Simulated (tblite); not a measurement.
C2H15N3OSi3: geometry relaxation (part 1 of 3)

System: C2H15N3OSi3.
Method: GFN2-xTB geometry optimisation, gas phase (tblite 0.8.0).

It belongs to a series of runs on one base structure; here: H on Si replaced by OC2H5.

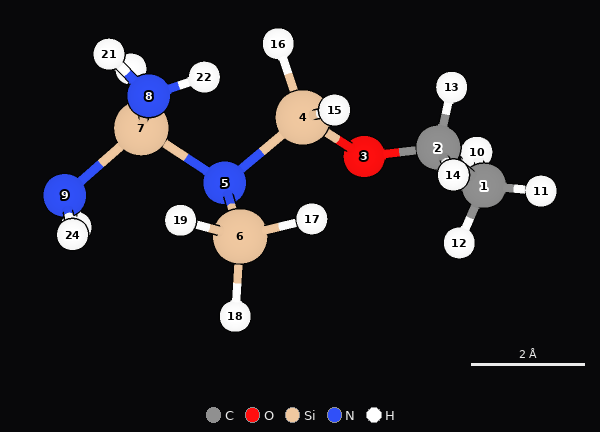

Figure 1. The starting structure (ball-and-stick view, seen at a tilt; atoms are numbered from 1 in the order of the input).

The input
```
{"job": {"kind": "relax", "xc": "GFN2-xTB", "basis": "xTB"}, "charge": 0, "multiplicity": 1}
C      4.210800    -0.342000    -0.229500
C      2.938100     0.519700    -0.405700
O      1.923400    -0.367800    -0.647500
Si     0.396500     0.388000    -0.882400
N     -0.814500    -0.670100    -0.043100
Si    -1.148400     0.100100     1.533100
Si    -2.336900    -0.587000    -0.986700
N     -3.002300     1.039200    -0.658800
N     -3.426300    -1.814100    -0.218000
H      4.448100    -0.781000    -1.192700
H      4.956200     0.328300     0.202700
H      3.958100    -1.139600     0.508500
H      3.052000     1.184100    -1.274600
H      2.797600     1.112900     0.512600
H      0.302400     1.712900    -0.261200
H      0.094500     0.535100    -2.287900
H     -0.320700     1.285700     1.786100
H     -0.948900    -0.940400     2.559700
H     -2.556600     0.564100     1.592500
H     -2.150800    -0.885700    -2.391700
H     -3.773400     1.259400    -1.319600
H     -2.193400     1.704200    -0.727200
H     -2.824100    -2.675500    -0.107100
H     -3.593100    -1.510700     0.779300
```

The first line tells a small driver script what to run in tblite; the rest is the geometry in Å.

Run as:
```bash
OMP_NUM_THREADS=1 python <driver script> task.json out
```

What the program printed
```
step      E/eV     max force
  0    -817.74363    3.500
  1    -818.27335    1.676
  2    -818.48277    1.274
  3    -818.56423    0.900
  4    -818.65240    0.456
  5    -818.68602    0.483
  6    -818.77408    0.742
  7    -818.83684    0.731
  8    -818.89234    0.444
  9    -818.93271    0.426
 10    -818.97475    0.559
 11    -819.01215    0.510
 12    -819.05356    0.435
 13    -819.09050    0.361
 14    -819.11687    0.328
 15    -819.13515    0.327
 16    -819.14888    0.283
 17    -819.16344    0.264
 18    -819.18060    0.350
 19    -819.19986    0.395
 20    -819.21926    0.338
 21    -819.23647    0.288
 22    -819.24941    0.216
 23    -819.26056    0.292
 24    -819.27149    0.242
 25    -819.28061    0.200
 26    -819.28821    0.178
 27    -819.29507    0.231
 28    -819.30211    0.239
 29    -819.30925    0.173
 30    -819.31563    0.166
 31    -819.32136    0.244
 32    -819.32764    0.282
 33    -819.33436    0.197
 34    -819.34118    0.170
 35    -819.34726    0.161
 36    -819.35215    0.125
 37    -819.35541    0.128
 38    -819.35921    0.106
 39    -819.36305    0.164
 40    -819.36705    0.152
 41    -819.37066    0.161
 42    -819.37427    0.180
 43    -819.37818    0.155
 44    -819.38248    0.188
 45    -819.38636    0.160
 46    -819.38960    0.124
 47    -819.39230    0.114
 48    -819.39559    0.146
 49    -819.39952    0.164
 50    -819.40430    0.181
 51    -819.40819    0.155
 52    -819.41075    0.097
 53    -819.41280    0.090
 54    -819.41521    0.143
 55    -819.41805    0.159
 56    -819.42044    0.146
 57    -819.42291    0.100
 58    -819.42459    0.082
 59    -819.42622    0.081
 60    -819.42744    0.088
 61    -819.42930    0.068
 62    -819.43056    0.078
 63    -819.43180    0.085
 64    -819.43293    0.080
 65    -819.43394    0.076
 66    -819.43464    0.067
 67    -819.43525    0.049
 68    -819.43586    0.059
 69    -819.43659    0.075
 70    -819.43735    0.060
 71    -819.43800    0.046
 72    -819.43845    0.047
 73    -819.43883    0.050
 74    -819.43927    0.054
 75    -819.43979    0.042
 76    -819.44031    0.043
 77    -819.44074    0.036
 78    -819.44110    0.038
 79    -819.44154    0.043
 80    -819.44219    0.060
 81    -819.44304    0.064
 82    -819.44397    0.057
 83    -819.44489    0.066
 84    -819.44593    0.067
 85    -819.44712    0.084
 86    -819.44815    0.159
 87    -819.44953    0.096
 88    -819.45107    0.079
 89    -819.45220    0.077
 90    -819.45343    0.096
 91    -819.45459    0.098
 92    -819.45560    0.059
 93    -819.45642    0.074
 94    -819.45727    0.055
 95    -819.45816    0.046
 96    -819.45895    0.053
 97    -819.45954    0.053
 98    -819.46064    0.077
 99    -819.46181    0.084
100    -819.46292    0.055
101    -819.46375    0.064
102    -819.46445    0.064
103    -819.46510    0.061
104    -819.46566    0.052
105    -819.46612    0.055
106    -819.46658    0.041
107    -819.46710    0.049
108    -819.46757    0.049
109    -819.46802    0.049
110    -819.46867    0.053
111    -819.46949    0.070
112    -819.47054    0.078
113    -819.47155    0.068
114    -819.47231    0.052
115    -819.47284    0.054
116    -819.47325    0.043
117    -819.47362    0.037
118    -819.47398    0.037
119    -819.47435    0.048
120    -819.47474    0.058
121    -819.47524    0.059
122    -819.47588    0.065
123    -819.47669    0.060
124    -819.47746    0.062
125    -819.47814    0.058
126    -819.47887    0.070
127    -819.47964    0.066
128    -819.48034    0.064
129    -819.48096    0.063
130    -819.48167    0.062
131    -819.48272    0.075
132    -819.48413    0.102
133    -819.48545    0.097
134    -819.48642    0.087
135    -819.48742    0.066
136    -819.48829    0.064
137    -819.48941    0.080
138    -819.49090    0.090
139    -819.49217    0.059
140    -819.49328    0.061
141    -819.49428    0.067
142    -819.49520    0.072
143    -819.49595    0.059
144    -819.49660    0.059
145    -819.49709    0.050
146    -819.49756    0.048
147    -819.49821    0.055
148    -819.49897    0.048
149    -819.49965    0.053
150    -819.50018    0.053
151    -819.50064    0.053
152    -819.50110    0.055
153    -819.50155    0.057
154    -819.50194    0.054
155    -819.50221    0.034
156    -819.50238    0.027
157    -819.50252    0.024
158    -819.50271    0.034
159    -819.50293    0.044
160    -819.50317    0.034
161    -819.50341    0.029
162    -819.50362    0.030
163    -819.50378    0.023
164    -819.50391    0.021
165    -819.50400    0.022
166    -819.50409    0.022
167    -819.50419    0.021
168    -819.50431    0.021
169    -819.50445    0.025
170    -819.50457    0.029
171    -819.50467    0.025
172    -819.50474    0.015
173    -819.50479    0.012
174    -819.50483    0.018
175    -819.50487    0.018
176    -819.50493    0.020
177    -819.50499    0.018
178    -819.50504    0.012
179    -819.50508    0.015
180    -819.50511    0.011
181    -819.50514    0.012
182    -819.50516    0.009
```

Trajectory as extended XYZ (Å, eV, eV/Å), 20 of the 183 frames kept, from step=0 to step=182
```
24
Properties=species:S:1:pos:R:3:forces:R:3 step=0 energy=-817.74363
C     4.2108   -0.3420   -0.2295   -0.8170   0.3630   0.7850
C     2.9381    0.5197   -0.4057    1.5420  -0.4020   0.0020
O     1.9234   -0.3678   -0.6475   -3.3150   1.1050  -0.2070
Si    0.3965    0.3880   -0.8824    0.6140  -2.3710   1.0900
N    -0.8145   -0.6701   -0.0431    0.2260   2.3670  -0.8060
Si   -1.1484    0.1001    1.5331   -0.2960  -0.7520   0.3500
Si   -2.3369   -0.5870   -0.9867   -0.9060  -0.4130   1.5050
N    -3.0023    1.0392   -0.6588    0.7240  -0.4820  -1.3800
N    -3.4263   -1.8141   -0.2180    1.8280   0.2960   0.9120
H     4.4481   -0.7810   -1.1927    0.3780   0.0290   0.2490
H     4.9562    0.3283    0.2027    0.3110  -0.4820  -0.3910
H     3.9581   -1.1396    0.5085    0.3290   0.5410  -0.6320
H     3.0520    1.1841   -1.2746    0.0990   0.1720   0.2620
H     2.7976    1.1129    0.5126   -0.2270  -0.0350  -0.2830
H     0.3024    1.7129   -0.2612    0.3360   0.1170  -0.3030
H     0.0945    0.5351   -2.2879    0.1820  -0.0340  -0.3250
H    -0.3207    1.2857    1.7861   -0.0080  -0.1360   0.1920
H    -0.9489   -0.9404    2.5597    0.0850   0.1180  -0.2160
H    -2.5566    0.5641    1.5925    0.4690  -0.1340   0.2920
H    -2.1508   -0.8857   -2.3917    0.0850  -0.1370  -0.0390
H    -3.7734    1.2594   -1.3196    0.9710   0.1880   0.7290
H    -2.1934    1.7042   -0.7272   -1.5480  -0.5330  -0.1190
H    -2.8241   -2.6755   -0.1071   -1.0600   1.0390  -0.2310
H    -3.5931   -1.5107    0.7793   -0.0020  -0.4230  -1.4360
24
Properties=species:S:1:pos:R:3:forces:R:3 step=10 energy=-818.97475
C     4.1984   -0.3548   -0.2190   -0.0360   0.0480  -0.0020
C     2.9520    0.5102   -0.3893   -0.0150   0.0310  -0.0330
O     1.7934   -0.2679   -0.5610    0.1160   0.0270  -0.0680
Si    0.3907    0.4540   -0.9260   -0.1050   0.2160   0.1180
N    -0.8833   -0.2876   -0.0266   -0.0850   0.0040  -0.1380
Si   -1.1358    0.0656    1.6705    0.1230   0.1450  -0.2010
Si   -2.3502   -0.5825   -0.9560    0.1780  -0.0360  -0.2860
N    -3.0469    0.9927   -0.8650   -0.0660  -0.1360   0.0370
N    -3.3235   -1.7868   -0.1964   -0.1360   0.1290  -0.1910
H     4.5230   -0.8121   -1.1529   -0.3030  -0.0130  -0.0200
H     5.0318    0.2491    0.1286   -0.0640   0.1110   0.1300
H     3.9989   -1.1398    0.5039    0.0000  -0.0100   0.0220
H     3.0716    1.1866   -1.2456    0.0350  -0.0900  -0.0120
H     2.7633    1.1462    0.4868    0.3580  -0.0890   0.0320
H     0.4711    1.8690   -0.4537   -0.0260  -0.1650  -0.2760
H     0.1780    0.4334   -2.3903    0.0690  -0.0340   0.3670
H    -0.2682    1.2214    1.9676   -0.0420  -0.1840   0.1660
H    -0.8540   -1.0948    2.5444   -0.0120   0.1380  -0.2420
H    -2.5379    0.5126    1.8321    0.2410  -0.1450   0.1510
H    -2.0736   -1.0667   -2.3378   -0.0120   0.0980   0.5500
H    -3.8624    1.3071   -1.3608    0.0220  -0.1070  -0.0780
H    -2.3661    1.7256   -0.7459   -0.1920   0.0350  -0.0830
H    -2.9643   -2.7270   -0.1597    0.0020   0.0760  -0.0060
H    -3.7176   -1.5337    0.6933   -0.0500  -0.0480   0.0640
24
Properties=species:S:1:pos:R:3:forces:R:3 step=19 energy=-819.19986
C     4.1809   -0.3871   -0.2139    0.1080   0.0220  -0.0040
C     2.9868    0.5363   -0.3631    0.0290  -0.0040   0.0830
O     1.7858   -0.1755   -0.4554   -0.0410   0.0480  -0.0030
Si    0.4110    0.5439   -0.9164   -0.0260   0.1790  -0.0260
N    -0.9189   -0.0853   -0.0195    0.0110  -0.0910  -0.1280
Si   -1.0552    0.0776    1.6980    0.0210   0.0370   0.0960
Si   -2.3601   -0.5467   -0.9178    0.1360   0.0420  -0.3540
N    -3.1753    0.9683   -0.9493   -0.0760  -0.0340   0.0390
N    -3.3986   -1.7357   -0.2318    0.0840   0.1240  -0.0770
H     4.4301   -0.8598   -1.1584   -0.0840  -0.1380  -0.0010
H     5.0242    0.2185    0.0966    0.2000  -0.0060   0.0430
H     3.9967   -1.1456    0.5419   -0.0680   0.0010  -0.0560
H     3.1331    1.1759   -1.2453   -0.1200  -0.0510   0.0950
H     2.9205    1.1799    0.5197    0.0340   0.1390   0.0130
H     0.5442    2.0078   -0.7128   -0.1150  -0.1130   0.0490
H     0.2338    0.3327   -2.3489   -0.0380  -0.0700  -0.0660
H    -0.1766    1.1293    2.2042    0.0980   0.0610  -0.0500
H    -0.7460   -1.1878    2.3474    0.1300  -0.2730   0.0680
H    -2.4280    0.4136    2.0788   -0.0890   0.0700  -0.0510
H    -1.9406   -1.1924   -2.1863   -0.0740   0.2540   0.2930
H    -3.9863    1.1771   -1.5072    0.0710  -0.1240  -0.0100
H    -2.5904    1.7778   -0.8183   -0.0980  -0.0140  -0.1040
H    -3.0423   -2.6784   -0.2490   -0.1150   0.0380   0.1460
H    -3.8405   -1.5245    0.6477    0.0230  -0.0960   0.0030
24
Properties=species:S:1:pos:R:3:forces:R:3 step=29 energy=-819.30925
C     4.1689   -0.4083   -0.2013    0.0220  -0.0450  -0.0220
C     3.0289    0.5926   -0.3093   -0.0830  -0.0180   0.0240
O     1.7858   -0.0527   -0.3245   -0.1450  -0.0090   0.0450
Si    0.4203    0.5870   -0.9150   -0.0380   0.1250   0.0110
N    -0.9037   -0.0307    0.0002   -0.0130  -0.0310  -0.0610
Si   -0.9650    0.0193    1.7312   -0.0010  -0.0130  -0.0830
Si   -2.3449   -0.4855   -0.8820    0.0050   0.0210  -0.1720
N    -3.2997    0.9517   -0.9549    0.0740  -0.0090  -0.0630
N    -3.4138   -1.6706   -0.2417    0.0130  -0.0050   0.0540
H     4.3067   -0.9361   -1.1377   -0.0320  -0.0750  -0.1010
H     5.0928    0.1035    0.0488    0.0370   0.0810  -0.0290
H     3.9631   -1.1386    0.5749   -0.1060   0.0110   0.0570
H     3.1246    1.1964   -1.2172    0.1410   0.0400   0.0160
H     3.0482    1.2651    0.5543    0.0190   0.0840   0.0340
H     0.4460    2.0661   -0.8006   -0.0060  -0.1420  -0.0200
H     0.2519    0.2333   -2.3301    0.1080   0.0240   0.0990
H    -0.0708    1.0534    2.2418    0.1320   0.0300   0.0230
H    -0.6058   -1.3114    2.2291    0.0040  -0.0310   0.0920
H    -2.3280    0.3816    2.1285   -0.0320  -0.0560   0.0440
H    -1.8630   -1.1012   -2.1222   -0.0830   0.0590  -0.0030
H    -4.0463    0.9713   -1.6295   -0.0580  -0.0080   0.0330
H    -2.8048    1.8302   -0.9706    0.0110  -0.0680  -0.0130
H    -3.1112   -2.6307   -0.2519    0.0120   0.0410   0.0600
H    -3.8919   -1.4657    0.6206    0.0180  -0.0070  -0.0250
24
Properties=species:S:1:pos:R:3:forces:R:3 step=38 energy=-819.35921
C     4.1221   -0.4313   -0.1973    0.0090  -0.0340   0.0230
C     3.0449    0.6378   -0.2666   -0.0730   0.0180   0.0020
O     1.7709    0.0630   -0.2081   -0.0930   0.0300   0.0420
Si    0.4184    0.6271   -0.8918   -0.0030   0.0300  -0.0760
N    -0.9109   -0.0312   -0.0088    0.0400   0.0250  -0.0630
Si   -0.8961   -0.0300    1.7284   -0.0150  -0.0510  -0.0890
Si   -2.3460   -0.4654   -0.9180   -0.0200   0.0090   0.0890
N    -3.3489    0.9357   -1.0221    0.0310   0.0030   0.0070
N    -3.4010   -1.6414   -0.2329   -0.0210  -0.0240  -0.0160
H     4.1644   -1.0015   -1.1204   -0.0460  -0.0070  -0.0380
H     5.0862    0.0376   -0.0255    0.0520  -0.0240  -0.0020
H     3.9006   -1.1131    0.6162    0.0210  -0.0380   0.0910
H     3.1654    1.2195   -1.1849   -0.0670   0.0630  -0.0530
H     3.1416    1.3243    0.5825    0.0350   0.0290   0.0320
H     0.3672    2.1053   -0.8454    0.0100  -0.0970  -0.0180
H     0.3712    0.1840   -2.2881    0.0100   0.0500   0.0210
H     0.0560    0.9630    2.2237    0.0130   0.0390   0.0020
H    -0.5321   -1.3558    2.2400    0.0210  -0.0720  -0.0190
H    -2.2467    0.3026    2.1789   -0.0640   0.0330   0.0560
H    -1.8849   -1.0213   -2.1884   -0.0090  -0.0700   0.0000
H    -4.1341    0.8768   -1.6516    0.0370   0.0520   0.0700
H    -2.9040    1.8359   -1.0980    0.0090  -0.0430  -0.0360
H    -3.1131   -2.6040   -0.1860    0.0930   0.0400   0.0010
H    -3.9028   -1.3979    0.6055    0.0320   0.0380  -0.0270
```

Run time: the GFN2-xTB geometry optimisation behind this (24 atoms in its input) took 2.3 s (wall time) on one thread of Arm Neoverse V1, with a peak memory of 0.19 GiB. The host was shared with other jobs, which can slow a run.
